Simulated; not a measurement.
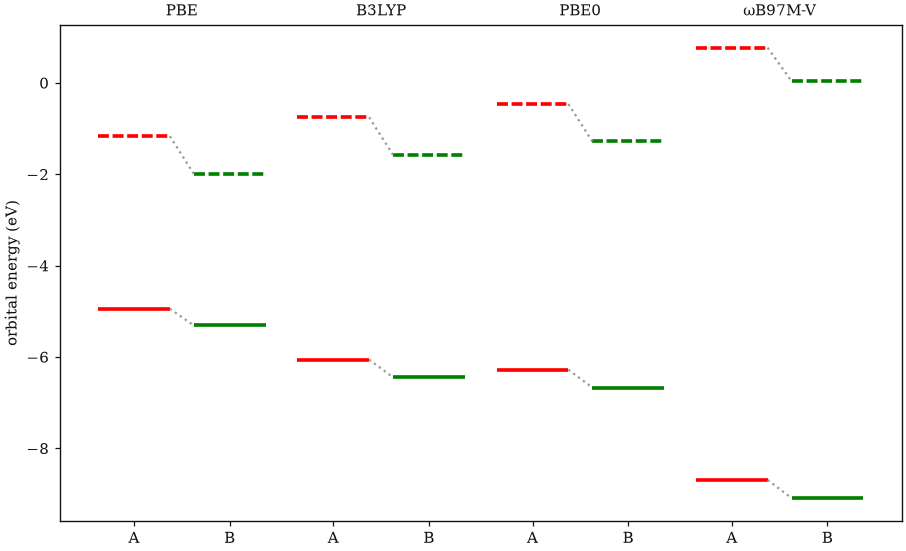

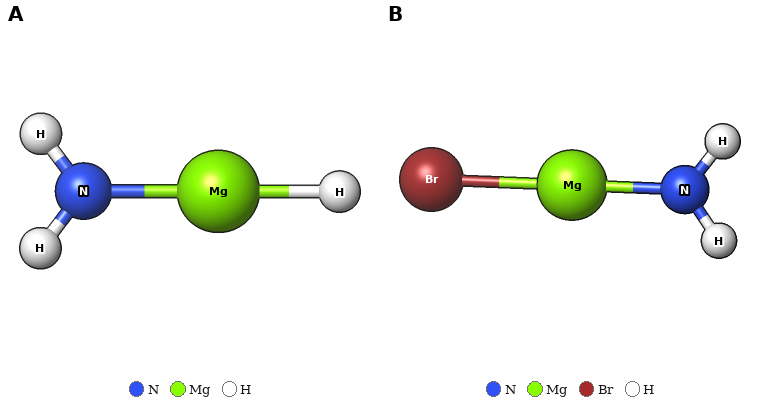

One change: A, MgNH₃ (SMILES [NH2][MgH]), becomes B, MgNH₂Br (SMILES [NH2][Mg][Br]). H on Mg is replaced by Br. HOMO (solid) and LUMO (dashed) computed in def2-TZVPP at PBE0-D4/def2-TZVP geometries, both minima by their frequencies, gas phase. Empty levels above zero depend strongly on the basis.

### What does the change do to HOMO and LUMO?

PBE: the HOMO falls by 0.36 eV, the LUMO falls by 0.83 eV, and the separation goes from 3.78 to 3.32 eV. B3LYP: the HOMO falls by 0.39 eV, the LUMO falls by 0.82 eV, and the separation goes from 5.31 to 4.87 eV. PBE0: the HOMO falls by 0.39 eV, the LUMO falls by 0.82 eV, and the separation goes from 5.82 to 5.39 eV. ωB97M-V: the HOMO falls by 0.40 eV, the LUMO falls by 0.73 eV, and the separation goes from 9.46 to 9.13 eV.

### Do the functionals agree on the effect?

They agree on the direction for both levels; the HOMO shift lies between −0.40 and −0.36 eV and the LUMO shift between −0.83 and −0.73 eV, while the separations themselves differ by up to 5.8 eV between functionals.
